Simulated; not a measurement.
# Ligand exchange: Cd(CH3)(SH) + GaH(SH)2 → Cd(SH)2 + GaH(CH3)(SH)

Species: Cd(CH3)(SH), singlet; GaH(SH)2, singlet; Cd(SH)2, singlet; GaH(CH3)(SH), singlet. The partners trade CH3 for SH: Cd–CH3 and Ga–SH bonds give way to Cd–SH and Ga–CH3.

Shapes, held fixed at every level: PBE0-D4/def2-TZVP. Flexible molecules stand in one conformer, not always the lowest. Programs: an electronic-structure code. Electronic energies: no zero-point or thermal term.

```
                level                   kind  ΔE (kJ/mol)  less CCSD(T)/def2-TZVPP core time (sum over the molecules)
          HF/def2-SVP           Hartree–Fock        -20.6                    -19.3                                  –
    PBE-D4/def2-TZVPP                    GGA         -2.1                     -0.8                               24 s
  B3LYP-D4/def2-TZVPP          global hybrid         -4.9                     -3.6                               44 s
  BHLYP-D4/def2-TZVPP          global hybrid         -9.3                     -8.0                               29 s
r2SCAN0-D4/def2-TZVPP          global hybrid         -7.0                     -5.7                               48 s
    B2PLYP/def2-TZVPP          double hybrid         -3.9                     -2.6                               52 s
     CCSD(T)/def2-SVP  coupled cluster or CI         -4.1                     -2.8                               40 s
   CCSD(T)/def2-TZVPP  coupled cluster or CI         -1.3                      0.0                            8.2 min
```

The highest level, CCSD(T)/def2-TZVPP, gives ΔE = -1.3 kJ/mol; the levels span -20.6 to -1.3. That is about zero within the method's error. The column of differences is taken from that level and isn't an error. No measured value is set beside it here. For atoms past krypton def2 sets carry core potentials with scalar relativity. Relativity is left out for Ga unless named. Correlated rows may include outer-core shells of Cd, Ga, which these sets cover unevenly. Core time is wall time times threads, on shared x86 and Arm servers, and rough.

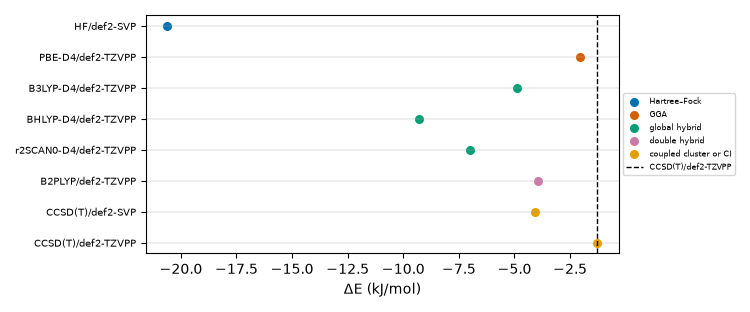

The values of the table, level by level.

Cost: 31 timed runs behind this (inputs of 5 to 8 atoms) took 2.2 s to 2 min of wall time each (median 5.5 s), on 2 threads (processor not recorded), plus one NVIDIA H100 GPU for one of the runs. Of these: PBE-D4/def2-TZVPP single point (4 runs), 2.2 to 3.4 s each on 2 threads; BHLYP-D4/def2-TZVPP single point (4 runs), 2.7 to 4.3 s each on 2 threads; r2SCAN0-D4/def2-TZVPP single point (4 runs), 5.5 to 6.5 s each on 2 threads; PBE0-D4/def2-TZVP vibrational analysis (3 runs), 56 s to 2 min each on 2 threads. Each time covers all that its run computed. Some GPUs were shared with other jobs. The program was a development build.
